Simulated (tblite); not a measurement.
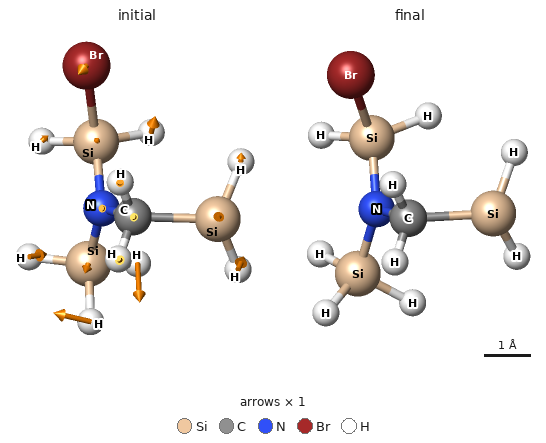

The structure of CH$_{9}$BrNSi$_{3}$ (multiplicity 2) before (left) and after (right) a relaxation, at one scale. The orange arrows give the displacements, at their true length.

A ball-and-stick model, seen from a free direction.

These are results of GFN2-xTB geometry optimisation, gas phase (tblite 0.8.0), not measurements. 

What changed between the two?

The energy falls by 28.6 kJ/mol in 81 geometry steps. The largest move after the best rigid fit is that of an H atom, 1.07 Å. By element the largest moves are H 1.07 Å, Br 0.39 Å, Si 0.29 Å, C 0.18 Å, N 0.15 Å. Among the contacts that change: Si–Si 2.730 → 3.036 Å, H–Si 1.490 → 1.449 Å, N–Si 1.701 → 1.738 Å, C–N 1.482 → 1.468 Å. Bond angles that change, for instance: Si–N–Si 105.9° → 122.9°, C–N–Si 124.9° → 116.3°, C–N–Si 125.5° → 119.8°. Among other motions, groups turn about N–Si by about 35°. Cost: 1.1 s on 1 thread of Arm Neoverse N1 (shared host).
